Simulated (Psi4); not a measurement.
**C3H7B (SMILES C=CBC) at 3 levels**

Wanted: a comparison of 3 runs (DSD-PBEP86/6-31G*, wB97X-V/6-31G*, MP3/6-31G*) of C3H7B. 

The calculation is run with Psi4 1.11.

### Step 1. Starting point

The species is C3H7B (11 atoms), meant as a singlet with charge 0. As SMILES, `C=CBC`. One bond was lengthened or shortened from a relaxed shape.

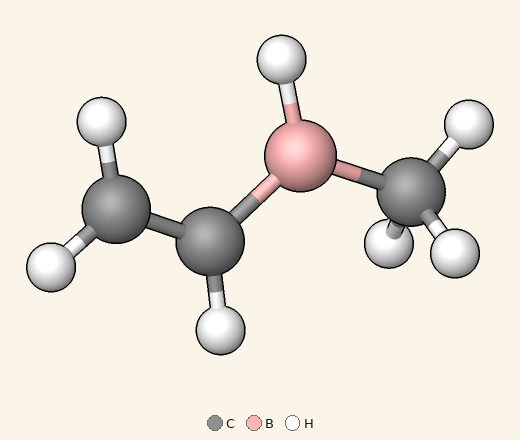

The structure, seen from a chosen angle (carbon grey, boron pink, hydrogen white).

### Step 2. The energy at DSD-PBEP86/6-31G(d) (density fitting for correlation, spherical functions) (run 1)

Contents of c3h7b.py:

```python
import psi4

psi4.set_memory('2200 MB')
psi4.set_num_threads(1)
psi4.set_output_file('output.dat', False)

mol = psi4.geometry("""
0 1
C
C 1 1.336913
B 2 1.544058 1 121.14888
C 3 1.56038 2 121.8707 1 179.43695
H 1 1.086979 2 123.02449 3 -179.72302
H 1 1.086633 5 116.42518 2 -179.87537
H 2 1.090512 1 117.61317 6 179.93623
H 3 1.203028 2 116.65593 7 179.70962
H 4 1.2626 3 109.7354 8 -122.82647
H 4 1.08995 9 108.3957 3 -126.93287
H 4 1.097989 10 108.38955 9 112.9385
symmetry c1
no_reorient
no_com
""")

psi4.set_options({
    'basis': '6-31G*',
    'reference': 'rks',
    'puream': True,
    'e_convergence': 1e-09,
    'd_convergence': 1e-08,
    'scf_type': 'pk',
    'dft_radial_points': 99,
    'dft_spherical_points': 590,
    'num_frozen_docc': 4,
})

e_tot = psi4.energy('dsd-pbep86', molecule=mol)
print(f'total energy {e_tot:.8f} hartree = {e_tot * 27.211386:.5f} eV')
for k, v in sorted(psi4.core.scalar_variables().items()):
    print(f'{k:45s} {v:18.10f}')
```

Command:

```bash
$ python c3h7b.py
```

output.dat:

```text
[...]
  Running in c1 symmetry.
[...]
  Nuclear repulsion =   98.188344527651424
[...]
  Multiplicity = 1
[...]
  Nalpha       = 15
  Nbeta        = 15
[...]
    Number of basis functions: 70
[...]
   @RKS iter   1:  -142.59667866116300   -9.50759e-01   6.52381e-03 DIIS/ADIIS
[...]
   @RKS iter  11:  -142.72533758047695   -1.08287e-11   9.53245e-09 DIIS
[...]
    Orbital Energies [Eh]
    ---------------------
    Doubly Occupied:
       1A    -10.873371     2A    -10.836852     3A    -10.835912
       4A     -7.278886     5A     -0.945493     6A     -0.848668
       7A     -0.718047     8A     -0.610032     9A     -0.548027
      10A     -0.519733    11A     -0.482246    12A     -0.466179
      13A     -0.411844    14A     -0.396981    15A     -0.350092
[...]
  @RKS Final Energy:  -142.72533758047695
   => Energetics <=
    Nuclear Repulsion Energy =             98.1883445276514237
    One-Electron Energy =                -384.9081556512841189
    Two-Electron Energy =                 150.5240215608726544
    DFT Exchange-Correlation Energy =      -6.5295480177169436
    Empirical Dispersion Energy =           0.0000000000000000
    VV10 Nonlocal Energy =                  0.0000000000000000
    Total Energy =                       -142.7253375804769462
[...]
 Multipole Moments:
 ------------------------------------------------------------------------------------
     Multipole            Electronic (a.u.)      Nuclear  (a.u.)        Total (a.u.)
 ------------------------------------------------------------------------------------
 L = 1.  Multiply by 2.5417464519 to convert [e a0] to [Debye]
 Dipole X            :          0.1302561           -0.0855810            0.0446751
 Dipole Y            :          0.1558549            0.0946323            0.2504872
 Dipole Z            :         -1.5258428            1.3771879           -0.1486549
 Magnitude           :                                                    0.2946828
[...]
```

The script printed:

```text
total energy -142.96732809 hartree = -3890.33915 eV
CURRENT ENERGY                                   -142.9673280877
CURRENT REFERENCE ENERGY                         -142.7253375805
DD SOLVATION ENERGY                                 0.0000000000
DFT FUNCTIONAL TOTAL ENERGY                      -142.7253375805
DFT TOTAL ENERGY                                 -142.9673280877
DFT VV10 ENERGY                                     0.0000000000
DFT XC ENERGY                                      -6.5295480177
DOUBLE-HYBRID CORRECTION ENERGY                    -0.2419905072
DSD-PBEP86 DOUBLE-HYBRID CORRECTION ENERGY         -0.2419905072
DSD-PBEP86 TOTAL ENERGY                          -142.9673280877
GRID ELECTRONS ALPHA                               14.9999988710
GRID ELECTRONS BETA                                14.9999988710
GRID ELECTRONS TOTAL                               29.9999977421
NUCLEAR REPULSION ENERGY                           98.1883445277
ONE-ELECTRON ENERGY                              -384.9081556513
PCM POLARIZATION ENERGY                             0.0000000000
PE ENERGY                                           0.0000000000
SCF ITERATION ENERGY                             -142.7253375805
SCF ITERATIONS                                     11.0000000000
SCF TOTAL ENERGY                                 -142.7253375805
TWO-ELECTRON ENERGY                               150.5240215609
XC GRID RADIAL POINTS                              99.0000000000
XC GRID SPHERICAL POINTS                          590.0000000000
XC GRID TOTAL POINTS                           605083.0000000000
```

Run time: 13 s. Hardware: 1 thread of Intel Xeon Platinum 8488C (Sapphire Rapids), shared host; peak memory 1.4 GiB.

### Step 3. A single-point energy at wB97X-V/6-31G(d) (spherical functions) (run 2)

Contents of c3h7b.json:

```json
{
 "schema_name": "qcschema_input",
 "schema_version": 1,
 "molecule": {
  "schema_name": "qcschema_molecule",
  "schema_version": 2,
  "symbols": ["C", "C", "B", "C", "H", "H", "H", "H", "H", "H", "H"],
  "geometry": [-3.33563117, 0.68618601, 2.12512364, -1.694593, -0.29930616, 0.4763376, 1.13924029, 0.38912107, 0.57271363, 3.08603615, -0.76077728, -1.32003606, -5.33968573, 0.2356753, 2.11510809, -2.70181703, 2.00124642, 3.56925234, -2.42837366, -1.61096507, -0.93358707, 1.7774008, 1.85932799, 2.18502796, 2.41866047, -0.27268748, -3.55816532, 5.03453275, -0.14056917, -1.07285988, 3.03822607, -2.83172814, -1.20136126],
  "molecular_charge": 0,
  "molecular_multiplicity": 1,
  "fix_symmetry": "c1"
 },
 "driver": "energy",
 "model": {
  "method": "wb97x-v",
  "basis": "6-31G*"
 },
 "keywords": {
  "puream": true,
  "e_convergence": 1e-09,
  "d_convergence": 1e-08,
  "scf_type": "pk",
  "dft_radial_points": 99,
  "dft_spherical_points": 590
 }
}
```

Command:

```bash
$ psi4 --qcschema c3h7b.json -n 1 --memory 2200MB
```

stdout:

```text
[...]
  Running in c1 symmetry.
[...]
  Nuclear repulsion =   98.188331212326673
[...]
  Multiplicity = 1
[...]
  Nalpha       = 15
  Nbeta        = 15
[...]
    Number of basis functions: 70
[...]
   @RKS iter   1:  -143.14823851644837   -9.75342e-01   7.11603e-03 ADIIS/DIIS
[...]
   @RKS iter  12:  -143.29291443786076   -2.92744e-12   3.48676e-09 DIIS
[...]
    Orbital Energies [Eh]
    ---------------------
    Doubly Occupied:
       1A    -10.289049     2A    -10.256913     3A    -10.255604
       4A     -6.831780     5A     -0.893410     6A     -0.811368
       7A     -0.695466     8A     -0.603241     9A     -0.542264
      10A     -0.520310    11A     -0.485263    12A     -0.473894
      13A     -0.415904    14A     -0.403359    15A     -0.378103
[...]
  @RKS Final Energy:  -143.29291443786076
   => Energetics <=
    Nuclear Repulsion Energy =             98.1883312123266734
    One-Electron Energy =                -385.0888042508069020
    Two-Electron Energy =                 158.9348032737581207
    DFT Exchange-Correlation Energy =     -15.4459383529840295
    Empirical Dispersion Energy =           0.0000000000000000
    VV10 Nonlocal Energy =                  0.1186936798453993
    Total Energy =                       -143.2929144378607589
[...]
 Multipole Moments:
 ------------------------------------------------------------------------------------
     Multipole            Electronic (a.u.)      Nuclear  (a.u.)        Total (a.u.)
 ------------------------------------------------------------------------------------
 L = 1.  Multiply by 2.5417464519 to convert [e a0] to [Debye]
 Dipole X            :         -1.0706048            0.8102135           -0.2603912
 Dipole Y            :          0.3994814           -0.5200830           -0.1206016
 Dipole Z            :          0.9743974           -0.9929732           -0.0185757
 Magnitude           :                                                    0.2875646
[...]
```

The result, in JSON:

```text
{
 "driver": "energy",
 "model": {
  "method": "wb97x-v",
  "basis": "6-31G*"
 },
 "success": true,
 "return_result": -143.29291443786076,
 "properties": {
  "calcinfo_nbasis": 70,
  "calcinfo_nmo": 70,
  "calcinfo_nalpha": 15,
  "calcinfo_nbeta": 15,
  "calcinfo_natom": 11,
  "nuclear_repulsion_energy": 98.18833121232667,
  "return_energy": -143.29291443786076,
  "scf_one_electron_energy": -385.0888042508069,
  "scf_two_electron_energy": 158.93480327375812,
  "scf_vv10_energy": 0.11869367984539927,
  "scf_xc_energy": -15.44593835298403,
  "scf_dipole_moment": [-0.2603912413319389, -0.12060161793823043, -0.018575719846531946],
  "scf_total_energy": -143.29291443786076,
  "scf_iterations": 12
 }
}
```

It took 3.1 min on 1 thread of Intel Xeon Platinum 8488C (Sapphire Rapids), shared host; peak memory 1.4 GiB.

### Step 4. A single-point energy at MP3/6-31G(d) (spherical functions) (run 3)

Contents of c3h7b.xyz:

```xyz
11
C3H7B
C     -1.765140     0.363114     1.124567
C     -0.896740    -0.158386     0.252067
B      0.602860     0.205914     0.303067
C      1.633060    -0.402586    -0.698533
H     -2.825640     0.124714     1.119267
H     -1.429740     1.059014     1.888767
H     -1.285040    -0.852486    -0.494033
H      0.940560     0.983914     1.156267
H      1.279900    -0.144300    -1.882900
H      2.664160    -0.074386    -0.567733
H      1.607760    -1.498486    -0.635733
```

Contents of run_ase.py:

```python
import numpy as np
from ase.calculators.psi4 import Psi4
from ase.io import read

atoms = read('c3h7b.xyz')
calc = Psi4(atoms=atoms, method='mp3', basis='6-31G*', memory='2200MB', num_threads=1, charge=0, multiplicity=1, label='calc', reference='rhf')
calc.psi4.set_options({'puream': True, 'e_convergence': 1e-09, 'd_convergence': 1e-08, 'scf_type': 'pk', 'num_frozen_docc': 4, 'mp_type': 'conv'})
atoms.calc = calc

print(f'energy: {atoms.get_potential_energy():.6f} eV')
```

Command:

```bash
$ python run_ase.py
```

calc.dat:

```text
[...]
  Running in c1 symmetry.
[...]
  Nuclear repulsion =   98.188331170126943
[...]
  Multiplicity = 1
[...]
  Nalpha       = 15
  Nbeta        = 15
[...]
    Number of basis functions: 70
[...]
   @RHF iter   1:  -142.22563498478902   -1.12268e+00   5.33045e-03 ADIIS/DIIS
[...]
   @RHF iter  12:  -142.32437715324929   -2.35900e-12   3.35003e-09 DIIS
[...]
    Orbital Energies [Eh]
    ---------------------
    Doubly Occupied:
       1A    -11.243219     2A    -11.205305     3A    -11.201982
       4A     -7.579347     5A     -1.034369     6A     -0.929726
       7A     -0.786634     8A     -0.668402     9A     -0.602920
      10A     -0.571609    11A     -0.531649    12A     -0.510603
      13A     -0.458462    14A     -0.442296    15A     -0.378038
[...]
  @RHF Final Energy:  -142.32437715324929
   => Energetics <=
    Nuclear Repulsion Energy =             98.1883311701269434
    One-Electron Energy =                -384.7362937398570466
    Two-Electron Energy =                 144.2235854164808018
    Total Energy =                       -142.3243771532492872
[...]
 Multipole Moments:
 ------------------------------------------------------------------------------------
     Multipole            Electronic (a.u.)      Nuclear  (a.u.)        Total (a.u.)
 ------------------------------------------------------------------------------------
 L = 1.  Multiply by 2.5417464519 to convert [e a0] to [Debye]
 Dipole X            :         -1.0869382            0.8102135           -0.2767246
 Dipole Y            :          0.4330460           -0.5200830           -0.0870370
 Dipole Z            :          1.0432690           -0.9929732            0.0502959
 Magnitude           :                                                    0.2944175
[...]
	SCS-MP2 Total Energy (a.u.)        :  -142.77751805292991
	SOS-MP2 Total Energy (a.u.)        :  -142.77829644587035
[...]
	SOS-PI-MP2 Total Energy (a.u.)     :  -142.81321331453350
[...]
	MP2 Total Energy (a.u.)            :  -142.77596126704904
[...]
	SCS-MP3 Total Energy (a.u.)        :  -142.78758003231357
[...]
	MP3 Total Energy (a.u.)            :  -142.81620918458370
[...]
```

The script printed:

```text
energy: -3886.226999 eV
```

Run time: 4.2 s. Hardware: 1 thread of Intel Xeon Platinum 8488C (Sapphire Rapids), shared host; peak memory 0.38 GiB.

### Step 5. All runs side by side

| run | level | fitting correlation | frozen core orbitals | energy (Eh) | HOMO energy (eV) | LUMO energy (eV) | HOMO–LUMO gap (eV) | wall time |
| --- | --- | --- | --- | --- | --- | --- | --- | --- |
| 1 | DSD-PBEP86/6-31G* (density fitting for correlation, spherical functions) | density fitting | 4 | -142.967328 | -9.53 | 1.02 | 10.54 | 13 s |
| 2 | wB97X-V/6-31G* (spherical functions) | – | 0 | -143.292914 | -10.29 | 0.97 | 11.26 | 3.1 min |
| 3 | MP3/6-31G* (spherical functions) | none | 4 | -142.816209 | -10.29 | 2.57 | 12.86 | 4.2 s |

### Step 6. Results

| quantity | value |
| --- | --- |
| run 3: total energy | -142.81621 Eh |
| run 3: HOMO energy (Hartree–Fock orbitals) | -10.29 eV |
| run 3: LUMO energy (Hartree–Fock orbitals) | 2.57 eV |
| run 3: HOMO–LUMO gap (Hartree–Fock orbitals) | 12.86 eV |
| run 3: correlation energy (4 core orbitals frozen) | -491.8 mEh |

Totals of different functionals can't be ranked against each other. All runs together took 3.4 min, the longest 3.1 min.
